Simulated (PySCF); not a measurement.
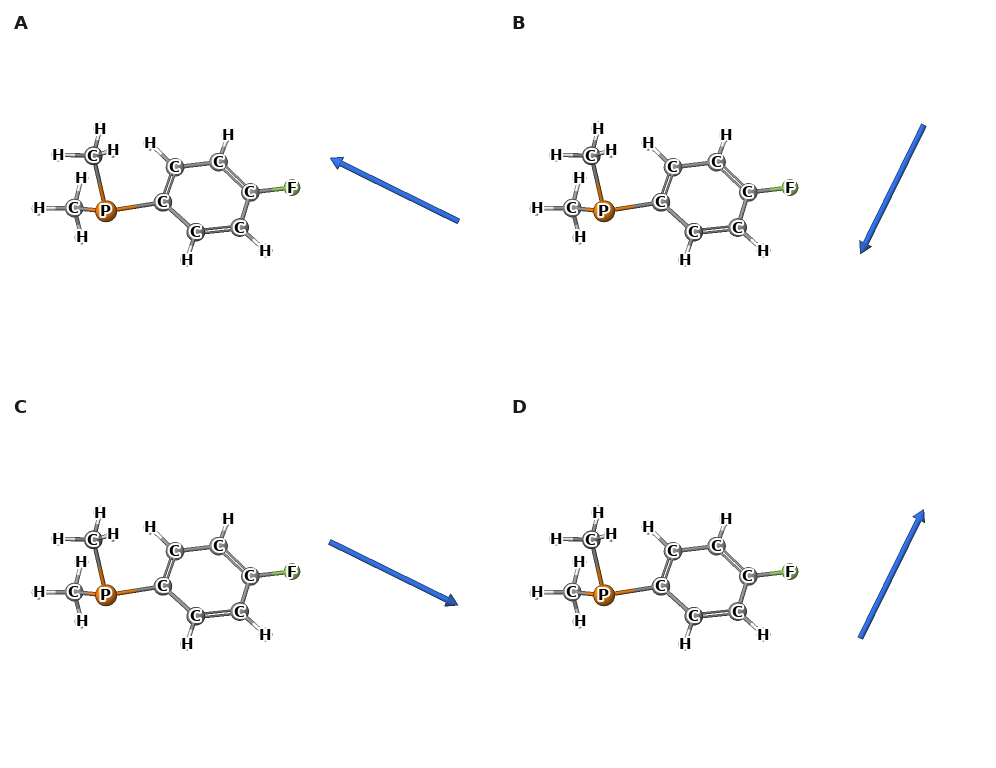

The same molecule four times, each with an arrow. Computed geometry: PBE0-D3(BJ)/def2-SVP optimisation. No frequency run is at hand to confirm it as a minimum. Level of theory: WP04/pcSseg-1, gas phase (PySCF 2.14.0).

Question: Which arrow points along the dipole moment, from the negative to the positive end?

Answer: A. The dipole moment is 1.62 D.

Time and hardware: the WP04/pcSseg-1 NMR shielding run behind this (20 atoms in its input) took 69 s of wall time on one thread of Arm Neoverse N1, with a peak memory of 1.1 GiB. The host was shared, so the time is rough.
